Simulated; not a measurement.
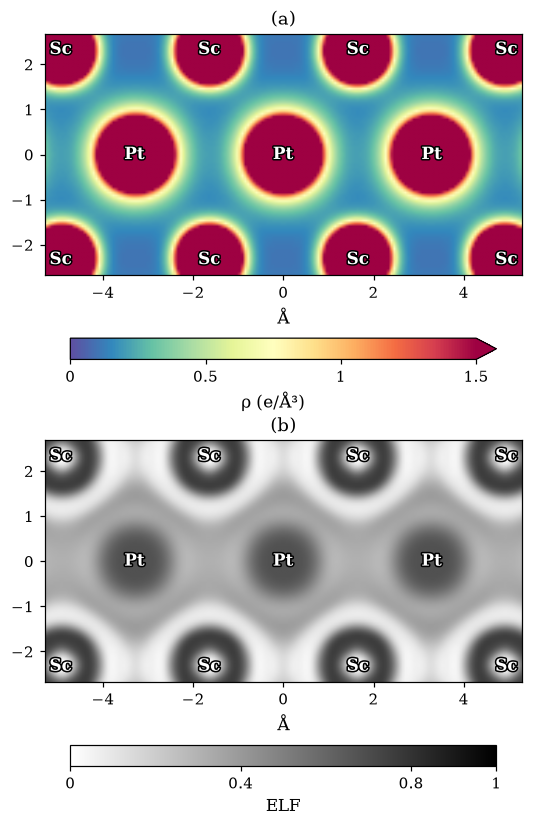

*ScPt. (a) valence charge density (pseudo); (b) electron localisation function on the (11̄0) plane of the conventional cell.*

Space group Pm-3m; built by placing these elements on a known structure type; computed without spin polarisation.

Method: DFT, PAW plane waves, r2SCAN.

Core electrons are frozen (PAW), and the valence fields are smoothed inside the atomic spheres.

```
CELL_PARAMETERS angstrom
3.29449 0.00000 0.00000
0.00000 3.29449 0.00000
0.00000 0.00000 3.29449
ATOMIC_POSITIONS crystal
Pt 0.00000 0.00000 0.00000
Sc 0.50000 0.50000 0.50000
```

Interpret the plot.

Answer. Atoms in the plane: Pt and Sc. Sc–Pt (2.85 Å): ρ at the midpoint is about 0.26 e/Å³, with its minimum of 0.22 e/Å³ about 1.2 Å from Sc; the ELF is about 0.30 at the midpoint. Between the atoms the lowest density in this plane is 0.1 e/Å³. The features right at Pt and Sc lie inside the PAW spheres, where the map follows smoothed inner orbitals and isn't to be read closely.

Run time: the run behind this (2 atoms in its input) took 24 s of wall time on 2 threads (processor not recorded). Launch command: `dft run input.yaml --threads 2 --pin off --max-ram 2560MiB --backend cpu --events-out ev --progress --plain --runs-dir out`. The program was a development build.
